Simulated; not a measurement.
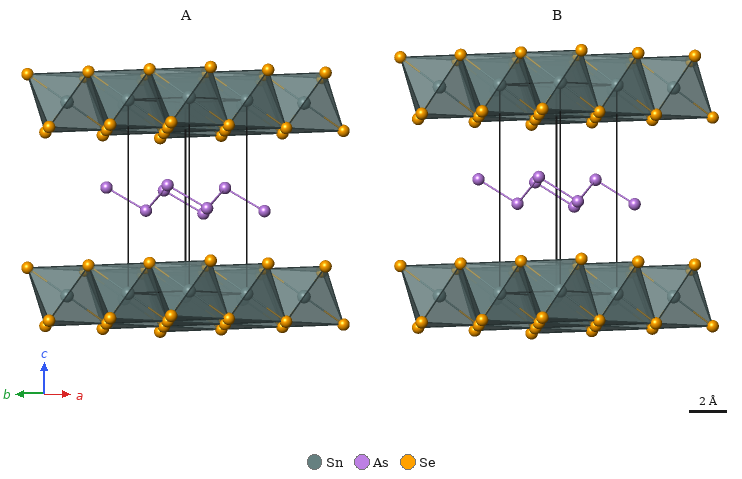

Two geometries of a crystal of SnAs2Se2 (a generated structure, set up in P-3m1) (coarse preliminary run), drawn at one scale. One is the start of a relaxation, the other its converged end. A polyhedral model of the cell of the calculation, repeated 2 × 2 × 1 with one cell outlined, seen from a free direction.

These are results of DFT PBE+D3(BJ), scalar-relativistic, plane waves, PAW, not measurements. Settings: plane-wave cutoff 420 eV; k-point mesh 6 × 6 × 2; occupations gaussian; smearing width 0.1 eV; no spin polarisation; cell and atoms relaxed; force threshold 0.04 eV/Å; at most 70 steps.

> Which one is relaxed?

Structure B is the relaxed one. The largest moves relative to the cell, 0.022 Å, are those of Se atoms. By element the largest moves are Se 0.022 Å, As 0.015 Å. Sn stays in place. Cell: a = b 3.785 → 3.740 Å (−1.2 %), c 10.732 → 11.566 Å (+7.8 %). Volume +5.2 %. Some distances before and after: Se–Sn 2.670 → 2.706 Å, As–As 2.529 → 2.543 Å. Bond angles that change, for instance: Se–Sn–Se 89.7° → 92.6°, Sn–Se–Sn 90.3° → 87.4°, Se–Sn–Se 90.3° → 87.4°. The space group stays P-3m1 (No. 164). The energy falls by 25.6 meV per atom in 4 accepted moves (6 points after the start). The largest force component goes from 0.8 to 0.032 eV/Å. Pressure: 2.80 GPa at the start and 0.15 GPa at the end. The line search rejected the trial step at point 1 of the run. The SCF was repeated once at an unchanged geometry on a basis and grid sized afresh for the cell, which shifted the energy by 0.4 meV per atom at most.

Time and hardware: the PBE+D3(BJ) cell relaxation behind this (5 atoms in its input) took 45 s on one thread of Arm Neoverse V1, with a peak memory of 0.44 GiB. Command: `dft run input.yaml --threads 1 --pin off --max-ram 2560MiB --backend cpu --events-out ev --progress --plain --runs-dir out`. The host was shared with other jobs. The program was a development build.
